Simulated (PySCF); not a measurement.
# C3H5I: NMR shieldings, spin-spin couplings, relativistic core levels

What do calculations give for the NMR shieldings, spin-spin couplings, relativistic core levels of C3H5I (`IC1CC1`)?

Computed with PySCF 2.14.0 and routines of our own; the level stands in each step. Atoms count from 0.

## (1) The system as given

9 atoms, charge 0, multiplicity 1; geometry from: GFN2-xTB.

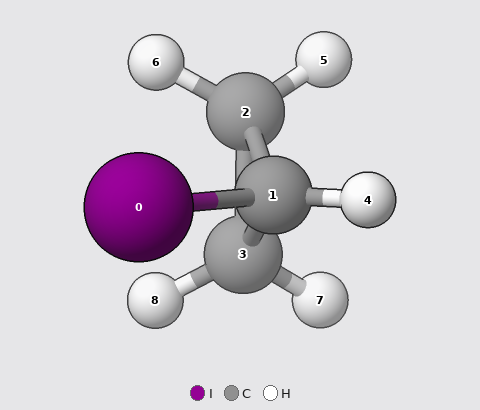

The starting geometry (iodine purple, carbon grey, hydrogen white).

## (2) Relaxing the molecule at PBE0-D3(BJ)/def2-SVP

The job: settings as JSON, then the geometry in Å.

```
{"job": {"xc": "PBE0", "basis": "def2-SVP", "d3": "d3bj", "grid": 1, "maxiter": 30, "shake": 0.01, "kind": "geom"}, "charge": 0, "multiplicity": 1}
I      2.544330    -0.060100    -0.636520
C      0.664270    -0.019500     0.417100
C     -0.527600    -0.741450    -0.148060
C     -0.449220     0.762050    -0.126820
H      0.845230    -0.035860     1.472320
H     -1.159230    -1.252580     0.550290
H     -0.395990    -1.239640    -1.091300
H     -1.098180     1.289630     0.574570
H     -0.365810     1.280290    -1.045300
```

Command:

```bash
$ OMP_NUM_THREADS=1 python heavy_run.py task.json out
```

The driver reads the jobs from task.json and runs them one after another.

Standard output:

```text
step   0  E = -414.78170617  max force = 0.024487
step   1  E = -414.78440879  max force = 0.006311
step   2  E = -414.78452363  max force = 0.000901
step   3  E = -414.78453361  max force = 0.000419
optimisation converged
```

Wall time 22 s (1 thread of Intel Xeon Platinum 8259CL at 2.50GHz, shared host); peak memory 0.39 GiB.

Relaxation path:

```
step  energy from step 0 (eV)  largest force component (eV/Å)
   0                   0.0000                          1.2592
   1                  -0.0735                          0.3245
   2                  -0.0767                          0.0463
   3                  -0.0769                          0.0215
```

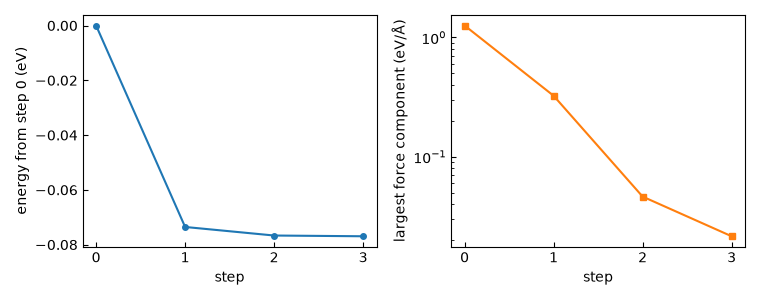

Energy and largest force along the relaxation.

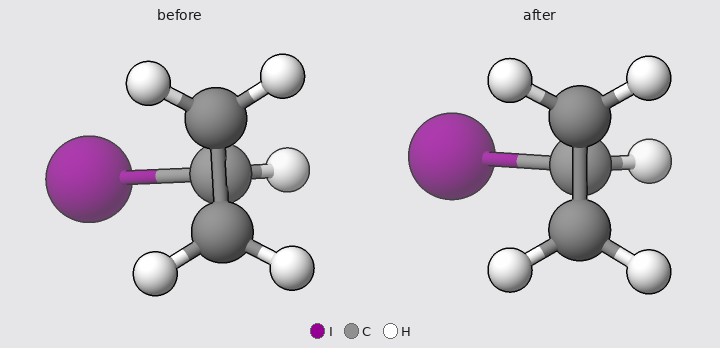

Before and after, at one scale.

Close pairs (by a distance rule), those that changed most:

```
 bond  before (Å)  after (Å)  change (Å)
C3–H8       1.058      1.093      +0.035
I0–C1       2.156      2.124      -0.031
C1–C3       1.465      1.492      +0.027
C2–H5       1.071      1.094      +0.022
C1–H4       1.071      1.092      +0.021
C2–H6       1.075      1.093      +0.018
C1–C2       1.504      1.492      -0.012
C3–H7       1.092      1.094      +0.003
```

The end geometry stands in the next job.

```
                         at the end point                 value
  point group (found at 0.08 Å tolerance)                    Cs
rotational constants (GHz, main isotopes)  16.438, 1.957, 1.888
                        dipole moment (D)                  1.73
```

## (3) NMR shieldings: PBE0/pcJ-1 I:dyall-v2z, spin–orbit

The job: settings as JSON, then the geometry in Å.

```
{"job": {"kind": "hnmr", "xc": "PBE0", "basis": {"default": "pcJ-1", "I": "dyall-v2z"}, "rel": "so"}, "charge": 0, "multiplicity": 1}
I      2.678677     0.233944    -0.385829
C      0.815631     0.088888     0.624265
C     -0.300338    -0.720559     0.053781
C     -0.394526     0.779698     0.090905
H      0.982463     0.071486     1.702990
H     -0.898792    -1.309002     0.755161
H     -0.150475    -1.197135    -0.918339
H     -1.063742     1.256453     0.813547
H     -0.305252     1.314237    -0.857840
```

Method: PBE0/pcJ-1 I:dyall-v2z GIAO NMR shielding, X2C with spin-orbit coupling, screened-nuclear two-electron part, Gaussian nuclei, gas phase.

Standard output:

```text
spin-free SCF
coarse grid: 35928 points
cycle   1  E = -7232.5210022393  dE =  1.238e-01  |g| = 3.208e-01  |ddm| = 2.526e+00
cycle   2  E = -7232.5216648647  dE = -6.626e-04  |g| = 2.689e-01  |ddm| = 4.771e-01
cycle   3  E = -7232.5367044223  dE = -1.504e-02  |g| = 6.252e-02  |ddm| = 2.440e-01
cycle   4  E = -7232.5374979925  dE = -7.936e-04  |g| = 1.913e-02  |ddm| = 6.407e-02
cycle   5  E = -7232.5375634583  dE = -6.547e-05  |g| = 4.298e-03  |ddm| = 2.069e-02
cycle   6  E = -7232.5375662269  dE = -2.769e-06  |g| = 2.012e-03  |ddm| = 6.268e-03
final grid: 74528 points
cycle   7  E = -7232.5382961241  dE = -2.321e-06  |g| = 4.676e-03  |ddm| = 5.435e-03
cycle   8  E = -7232.5382920145  dE =  4.110e-06  |g| = 5.197e-03  |ddm| = 8.264e-03
cycle   9  E = -7232.5382982045  dE = -6.190e-06  |g| = 1.234e-03  |ddm| = 6.233e-03
cycle  10  E = -7232.5382985815  dE = -3.770e-07  |g| = 2.409e-04  |ddm| = 1.220e-03
cycle  11  E = -7232.5382985921  dE = -1.061e-08  |g| = 1.487e-05  |ddm| = 1.879e-04
cycle  12  E = -7232.5382985922  dE = -4.729e-11  |g| = 1.283e-06  |ddm| = 1.102e-05
converged SCF energy = -7232.5382985922
two-component SCF
cycle   1  E = -7231.6053903130  dE = -7.232e+03  |FDS-SDF| = 1.219e+02
cycle   2  E = -7233.7725047411  dE = -2.167e+00  |FDS-SDF| = 3.992e-01
cycle   3  E = -7233.7733874801  dE = -8.827e-04  |FDS-SDF| = 1.519e-02
cycle   4  E = -7233.7734512430  dE = -6.376e-05  |FDS-SDF| = 8.010e-03
cycle   5  E = -7233.7734616357  dE = -1.039e-05  |FDS-SDF| = 2.265e-03
cycle   6  E = -7233.7734666037  dE = -4.968e-06  |FDS-SDF| = 9.393e-04
cycle   7  E = -7233.7734671573  dE = -5.537e-07  |FDS-SDF| = 4.796e-04
cycle   8  E = -7233.7734672379  dE = -8.058e-08  |FDS-SDF| = 9.120e-05
cycle   9  E = -7233.7734672406  dE = -2.662e-09  |FDS-SDF| = 2.159e-05
converged, E = -7233.7734672406

Field gradients (au) and densities at the nuclei (bohr^-3)
atom        Vxx        Vyy        Vzz        centre      nuclear mean
  0 I     -5.8953    -6.1154    12.0107     246057.729     238251.770
  1 C     -0.0783    -0.3076     0.3859        125.731        125.729
  2 C     -0.0867    -0.0871     0.1738        125.702        125.700
  3 C     -0.0865    -0.0874     0.1739        125.702        125.700
  4 H     -0.1314    -0.1637     0.2952          0.472          0.472
  5 H     -0.1367    -0.1589     0.2957          0.473          0.473
  6 H     -0.1359    -0.1588     0.2947          0.471          0.471
  7 H     -0.1365    -0.1585     0.2949          0.472          0.472
  8 H     -0.1360    -0.1592     0.2952          0.472          0.472
without picture change
  0 I                           13.0353                    537969.055

Core orbital energies (eV)
atom   shell        mean    spread
  0 I  1s       -33018.518   0.000
  0 I  2s        -5125.874   0.000
  0 I  3s        -1044.870   0.000
  0 I  4s         -187.322   0.000
  0 I  5s          -19.162   0.000
  0 I  2p1/2     -4805.696   0.000
  0 I  2p3/2     -4507.508   0.035
  0 I  3p1/2      -912.359   0.000
  0 I  3p3/2      -855.660   0.102
  0 I  4p1/2      -140.509   0.000
  0 I  4p3/2      -129.419   0.256
  0 I  3d3/2      -622.933   0.102
  0 I  3d5/2      -611.170   0.133
  0 I  4d3/2       -53.726   0.314
  0 I  4d5/2       -51.963   0.420

Shielding tensors (ppm)
atom      isotropic    diamagn.    paramagn.     s11        s22        s33       span
  0 I      4964.68     5086.40     -121.72    4054.82    4438.60    6400.62    2345.80
  1 C       207.21      249.88      -42.67     174.80     217.47     229.36      54.55
  2 C       173.87      248.21      -74.34     132.31     174.01     215.28      82.97
  3 C       173.79      248.64      -74.85     132.06     173.98     215.34      83.28
  4 H        29.10       29.68       -0.58      19.03      27.41      40.86      21.82
  5 H        30.45       29.46        0.99      23.76      26.69      40.92      17.16
  6 H        30.76       29.19        1.57      23.53      29.80      38.95      15.42
  7 H        30.43       29.47        0.96      23.75      26.65      40.87      17.12
  8 H        30.78       29.28        1.50      23.51      29.86      38.96      15.44
```

It took 2.1 min on 1 thread of Intel Xeon Platinum 8259CL at 2.50GHz, shared host; peak memory 1.4 GiB.

In short:

```
                       quantity       value
energy from spin-orbit coupling  -1.2352 Eh
```

## (4) Spin-spin couplings: PBE0/pcJ-1 I:dyall-v2z, spin–orbit

The job, as its differences from that of step 3:

```diff
@@ -1,2 +1,2 @@
-{"job": {"kind": "hnmr", "xc": "PBE0", "basis": {"default": "pcJ-1", "I": "dyall-v2z"}, "rel": "so"}, "charge": 0, "multiplicity": 1}
+{"job": {"kind": "hj", "xc": "PBE0", "basis": {"default": "pcJ-1", "I": "dyall-v2z"}, "rel": "so", "atoms": [0]}, "charge": 0, "multiplicity": 1}
 I      2.678677     0.233944    -0.385829
```

Method: PBE0/pcJ-1 I:dyall-v2z indirect spin-spin coupling, X2C with spin-orbit coupling, screened-nuclear two-electron part, Gaussian nuclei, gas phase.

Standard output:

```text
spin-free SCF
coarse grid: 35928 points
cycle   1  E = -7232.5210022393  dE =  1.238e-01  |g| = 3.208e-01  |ddm| = 2.526e+00
cycle   2  E = -7232.5216648647  dE = -6.626e-04  |g| = 2.689e-01  |ddm| = 4.771e-01
cycle   3  E = -7232.5367044223  dE = -1.504e-02  |g| = 6.252e-02  |ddm| = 2.440e-01
cycle   4  E = -7232.5374979925  dE = -7.936e-04  |g| = 1.913e-02  |ddm| = 6.407e-02
cycle   5  E = -7232.5375634583  dE = -6.547e-05  |g| = 4.298e-03  |ddm| = 2.069e-02
cycle   6  E = -7232.5375662269  dE = -2.769e-06  |g| = 2.012e-03  |ddm| = 6.268e-03
final grid: 74528 points
cycle   7  E = -7232.5382961241  dE = -2.321e-06  |g| = 4.676e-03  |ddm| = 5.435e-03
cycle   8  E = -7232.5382920145  dE =  4.110e-06  |g| = 5.197e-03  |ddm| = 8.264e-03
cycle   9  E = -7232.5382982045  dE = -6.190e-06  |g| = 1.234e-03  |ddm| = 6.233e-03
cycle  10  E = -7232.5382985815  dE = -3.770e-07  |g| = 2.409e-04  |ddm| = 1.220e-03
cycle  11  E = -7232.5382985921  dE = -1.061e-08  |g| = 1.487e-05  |ddm| = 1.879e-04
cycle  12  E = -7232.5382985922  dE = -4.729e-11  |g| = 1.283e-06  |ddm| = 1.102e-05
converged SCF energy = -7232.5382985922
two-component SCF
cycle   1  E = -7231.6053903130  dE = -7.232e+03  |FDS-SDF| = 1.219e+02
cycle   2  E = -7233.7725047411  dE = -2.167e+00  |FDS-SDF| = 3.992e-01
cycle   3  E = -7233.7733874801  dE = -8.827e-04  |FDS-SDF| = 1.519e-02
cycle   4  E = -7233.7734512430  dE = -6.376e-05  |FDS-SDF| = 8.010e-03
cycle   5  E = -7233.7734616357  dE = -1.039e-05  |FDS-SDF| = 2.265e-03
cycle   6  E = -7233.7734666037  dE = -4.968e-06  |FDS-SDF| = 9.393e-04
cycle   7  E = -7233.7734671573  dE = -5.537e-07  |FDS-SDF| = 4.796e-04
cycle   8  E = -7233.7734672379  dE = -8.058e-08  |FDS-SDF| = 9.120e-05
cycle   9  E = -7233.7734672406  dE = -2.662e-09  |FDS-SDF| = 2.159e-05
converged, E = -7233.7734672406

Indirect spin-spin couplings
  i        j     bonds      J/Hz   K/1e19 T2/J   anisotropy/Hz
  0 127I    1  13C    1     -157.31     -258.47        63.6
  0 127I    2  13C    2       -2.27       -3.73        30.7
  0 127I    3  13C    2       -2.27       -3.74        31.0
  0 127I    4   1H    2       33.67       13.91        36.1
  0 127I    5   1H    3       -0.30       -0.12        21.1
  0 127I    6   1H    3        9.88        4.08        23.5
  0 127I    7   1H    3       -0.30       -0.12        21.0
  0 127I    8   1H    3        9.97        4.12        23.6
```

Run time: 1.8 min. Hardware: 1 thread of Intel Xeon Platinum 8259CL at 2.50GHz, shared host; peak memory 1 GiB.

Key values:

```
                       quantity       value
energy from spin-orbit coupling  -1.2352 Eh
```

## (5) Relativistic core levels: PBE0/pcJ-1 I:dyall-v2z, spin–orbit

The job, as its differences from that of step 4:

```diff
@@ -1,2 +1,2 @@
-{"job": {"kind": "hj", "xc": "PBE0", "basis": {"default": "pcJ-1", "I": "dyall-v2z"}, "rel": "so", "atoms": [0]}, "charge": 0, "multiplicity": 1}
+{"job": {"kind": "hxps", "xc": "PBE0", "basis": {"default": "pcJ-1", "I": "dyall-v2z"}, "rel": "so", "holes": [[0, "3d"], [0, "4d"]]}, "charge": 0, "multiplicity": 1}
 I      2.678677     0.233944    -0.385829
```

Level: PBE0/pcJ-1 I:dyall-v2z core ionisation, delta-SCF with one localised hole, X2C with spin-orbit coupling, screened-nuclear two-electron part, Gaussian nuclei, gas phase.

Standard output:

```text
spin-free SCF
coarse grid: 35928 points
cycle   1  E = -7232.5210022393  dE =  1.238e-01  |g| = 3.208e-01  |ddm| = 2.526e+00
cycle   2  E = -7232.5216648647  dE = -6.626e-04  |g| = 2.689e-01  |ddm| = 4.771e-01
cycle   3  E = -7232.5367044223  dE = -1.504e-02  |g| = 6.252e-02  |ddm| = 2.440e-01
cycle   4  E = -7232.5374979925  dE = -7.936e-04  |g| = 1.913e-02  |ddm| = 6.407e-02
cycle   5  E = -7232.5375634583  dE = -6.547e-05  |g| = 4.298e-03  |ddm| = 2.069e-02
cycle   6  E = -7232.5375662269  dE = -2.769e-06  |g| = 2.012e-03  |ddm| = 6.268e-03
final grid: 74528 points
cycle   7  E = -7232.5382961241  dE = -2.321e-06  |g| = 4.676e-03  |ddm| = 5.435e-03
cycle   8  E = -7232.5382920145  dE =  4.110e-06  |g| = 5.197e-03  |ddm| = 8.264e-03
cycle   9  E = -7232.5382982045  dE = -6.190e-06  |g| = 1.234e-03  |ddm| = 6.233e-03
cycle  10  E = -7232.5382985815  dE = -3.770e-07  |g| = 2.409e-04  |ddm| = 1.220e-03
cycle  11  E = -7232.5382985921  dE = -1.061e-08  |g| = 1.487e-05  |ddm| = 1.879e-04
cycle  12  E = -7232.5382985922  dE = -4.729e-11  |g| = 1.283e-06  |ddm| = 1.102e-05
converged SCF energy = -7232.5382985922
two-component SCF
cycle   1  E = -7231.6053903130  dE = -7.232e+03  |FDS-SDF| = 1.219e+02
cycle   2  E = -7233.7725047411  dE = -2.167e+00  |FDS-SDF| = 3.992e-01
cycle   3  E = -7233.7733874801  dE = -8.827e-04  |FDS-SDF| = 1.519e-02
cycle   4  E = -7233.7734512430  dE = -6.376e-05  |FDS-SDF| = 8.010e-03
cycle   5  E = -7233.7734616357  dE = -1.039e-05  |FDS-SDF| = 2.265e-03
cycle   6  E = -7233.7734666037  dE = -4.968e-06  |FDS-SDF| = 9.393e-04
cycle   7  E = -7233.7734671573  dE = -5.537e-07  |FDS-SDF| = 4.796e-04
cycle   8  E = -7233.7734672379  dE = -8.058e-08  |FDS-SDF| = 9.120e-05
cycle   9  E = -7233.7734672406  dE = -2.662e-09  |FDS-SDF| = 2.159e-05
converged, E = -7233.7734672406

Field gradients (au) and densities at the nuclei (bohr^-3)
atom        Vxx        Vyy        Vzz        centre      nuclear mean
  0 I     -5.8953    -6.1154    12.0107     246057.729     238251.770
  1 C     -0.0783    -0.3076     0.3859        125.731        125.729
  2 C     -0.0867    -0.0871     0.1738        125.702        125.700
  3 C     -0.0865    -0.0874     0.1739        125.702        125.700
  4 H     -0.1314    -0.1637     0.2952          0.472          0.472
  5 H     -0.1367    -0.1589     0.2957          0.473          0.473
  6 H     -0.1359    -0.1588     0.2947          0.471          0.471
  7 H     -0.1365    -0.1585     0.2949          0.472          0.472
  8 H     -0.1360    -0.1592     0.2952          0.472          0.472
without picture change
  0 I                           13.0353                    537969.055

Core orbital energies (eV)
atom   shell        mean    spread
  0 I  1s       -33018.518   0.000
  0 I  2s        -5125.874   0.000
  0 I  3s        -1044.870   0.000
  0 I  4s         -187.322   0.000
  0 I  5s          -19.162   0.000
  0 I  2p1/2     -4805.696   0.000
  0 I  2p3/2     -4507.508   0.035
  0 I  3p1/2      -912.359   0.000
  0 I  3p3/2      -855.660   0.102
  0 I  4p1/2      -140.509   0.000
  0 I  4p3/2      -129.419   0.256
  0 I  3d3/2      -622.933   0.102
  0 I  3d5/2      -611.170   0.133
  0 I  4d3/2       -53.726   0.314
  0 I  4d5/2       -51.963   0.420

hole in 3d5/2 of atom 0
cycle   1  E = -7210.1560335126  dE = -7.210e+03  |FDS-SDF| = 4.793e+00
cycle   2  E = -7210.4226043731  dE = -2.666e-01  |FDS-SDF| = 3.476e+00
cycle   3  E = -7210.8516409999  dE = -4.290e-01  |FDS-SDF| = 1.516e-01
cycle   4  E = -7210.8529642717  dE = -1.323e-03  |FDS-SDF| = 1.102e-01
cycle   5  E = -7210.8559086510  dE = -2.944e-03  |FDS-SDF| = 1.418e-02
cycle   6  E = -7210.8559427856  dE = -3.413e-05  |FDS-SDF| = 4.111e-03
cycle   7  E = -7210.8559465948  dE = -3.809e-06  |FDS-SDF| = 9.721e-04
cycle   8  E = -7210.8559468243  dE = -2.295e-07  |FDS-SDF| = 1.927e-04
cycle   9  E = -7210.8559468395  dE = -1.526e-08  |FDS-SDF| = 5.547e-05
converged, E = -7210.8559468395
hole in 4d5/2 of atom 0
cycle   1  E = -7231.5036033917  dE = -7.232e+03  |FDS-SDF| = 1.265e+00
cycle   2  E = -7231.5977338354  dE = -9.413e-02  |FDS-SDF| = 1.251e+00
cycle   3  E = -7231.7113528622  dE = -1.136e-01  |FDS-SDF| = 1.041e-01
cycle   4  E = -7231.7129496726  dE = -1.597e-03  |FDS-SDF| = 3.456e-02
cycle   5  E = -7231.7132252894  dE = -2.756e-04  |FDS-SDF| = 1.041e-02
cycle   6  E = -7231.7132533650  dE = -2.808e-05  |FDS-SDF| = 2.253e-03
cycle   7  E = -7231.7132546766  dE = -1.312e-06  |FDS-SDF| = 7.361e-04
cycle   8  E = -7231.7132549453  dE = -2.687e-07  |FDS-SDF| = 1.756e-04
cycle   9  E = -7231.7132549820  dE = -3.670e-08  |FDS-SDF| = 7.948e-05
converged, E = -7231.7132549820

Core binding energies (eV)
atom   line    delta-SCF   -orbital   splitting
  0 I  3d5/2     623.608     611.17    11.763
  0 I  4d5/2      56.062      51.96     1.762
```

It took 1.9 min on 1 thread of Intel Xeon Platinum 8259CL at 2.50GHz, shared host; peak memory 1.2 GiB.

In short:

```
                       quantity       value
energy from spin-orbit coupling  -1.2352 Eh
```

## (6) NMR shieldings: PBE0/pcJ-1 I:dyall-v2z, non-relativistic

The job, as its differences from that of step 5:

```diff
@@ -1,2 +1,2 @@
-{"job": {"kind": "hxps", "xc": "PBE0", "basis": {"default": "pcJ-1", "I": "dyall-v2z"}, "rel": "so", "holes": [[0, "3d"], [0, "4d"]]}, "charge": 0, "multiplicity": 1}
+{"job": {"kind": "hnmr", "xc": "PBE0", "basis": {"default": "pcJ-1", "I": "dyall-v2z"}, "rel": "nr"}, "charge": 0, "multiplicity": 1}
 I      2.678677     0.233944    -0.385829
```

With the program's defaults for keys left out, this is: PBE0/pcJ-1 I:dyall-v2z GIAO NMR shielding, non-relativistic, Gaussian nuclei, gas phase.

Standard output:

```text
non-relativistic SCF
coarse grid: 35928 points
cycle   1  E = -7037.0759907396  dE = -2.447e+02  |g| = 8.515e+00  |ddm| = 3.430e+00
cycle   2  E = -7037.1893531847  dE = -1.134e-01  |g| = 2.306e+00  |ddm| = 1.046e+00
cycle   3  E = -7037.2539216853  dE = -6.457e-02  |g| = 9.219e-01  |ddm| = 1.143e+00
cycle   4  E = -7037.3004666878  dE = -4.655e-02  |g| = 2.009e-01  |ddm| = 7.281e-01
cycle   5  E = -7037.3085959387  dE = -8.129e-03  |g| = 5.596e-02  |ddm| = 2.515e-01
cycle   6  E = -7037.3093483236  dE = -7.524e-04  |g| = 1.023e-02  |ddm| = 5.864e-02
cycle   7  E = -7037.3093721039  dE = -2.378e-05  |g| = 2.828e-03  |ddm| = 1.028e-02
cycle   8  E = -7037.3093736415  dE = -1.538e-06  |g| = 3.430e-04  |ddm| = 2.670e-03
final grid: 74528 points
cycle   9  E = -7037.3095572809  dE = -3.639e-08  |g| = 5.099e-04  |ddm| = 1.375e-03
cycle  10  E = -7037.3095572642  dE =  1.671e-08  |g| = 5.077e-04  |ddm| = 1.019e-03
cycle  11  E = -7037.3095573050  dE = -4.081e-08  |g| = 1.227e-04  |ddm| = 5.932e-04
cycle  12  E = -7037.3095573078  dE = -2.830e-09  |g| = 5.894e-05  |ddm| = 1.592e-04
converged SCF energy = -7037.3095573078
check of the scalar solution
cycle   1  E = -7037.3095573078  dE = -7.037e+03  |FDS-SDF| = 5.894e-05
cycle   2  E = -7037.3095573074  dE =  4.020e-10  |FDS-SDF| = 6.985e-05
converged, E = -7037.3095573074

Field gradients (au) and densities at the nuclei (bohr^-3)
atom        Vxx        Vyy        Vzz        centre      nuclear mean
  0 I     -5.0220    -5.2128    10.2347     104143.408     103767.152
  1 C     -0.0790    -0.3091     0.3881        125.152        125.149
  2 C     -0.0853    -0.0896     0.1749        125.130        125.128
  3 C     -0.0851    -0.0899     0.1750        125.130        125.128
  4 H     -0.1309    -0.1640     0.2949          0.472          0.472
  5 H     -0.1368    -0.1589     0.2957          0.473          0.473
  6 H     -0.1358    -0.1587     0.2945          0.471          0.471
  7 H     -0.1365    -0.1585     0.2950          0.472          0.472
  8 H     -0.1359    -0.1591     0.2950          0.472          0.472

Core orbital energies (eV)
atom   shell        mean    spread
  0 I  1s       -31741.517   0.000
  0 I  2s        -4806.002   0.000
  0 I  3s         -977.457   0.000
  0 I  4s         -173.823   0.000
  0 I  5s          -17.941   0.000
  0 I  2p        -4513.760   0.053
  0 I  3p         -854.121   0.152
  0 I  4p         -130.081   0.385
  0 I  3d         -625.599   0.142
  0 I  4d          -55.189   0.454

Shielding tensors (ppm)
atom      isotropic    diamagn.    paramagn.     s11        s22        s33       span
  0 I      3693.16     5503.64    -1810.48    2655.20    3020.49    5403.80    2748.60
  1 C       171.00      250.27      -79.27     136.09     155.82     221.08      85.00
  2 C       173.09      249.03      -75.94     131.67     174.27     213.32      81.64
  3 C       173.03      249.47      -76.44     131.44     174.27     213.38      81.94
  4 H        29.42       29.51       -0.08      19.52      27.29      41.46      21.94
  5 H        30.38       29.44        0.94      24.35      25.68      41.12      16.77
  6 H        30.71       29.13        1.58      24.03      29.83      38.27      14.24
  7 H        30.36       29.45        0.91      24.35      25.64      41.08      16.73
  8 H        30.73       29.21        1.52      24.02      29.89      38.28      14.27
```

Wall time 40 s (1 thread of Intel Xeon Platinum 8259CL at 2.50GHz, shared host); peak memory 1.2 GiB.

(Part 1 of 2 ends here.)
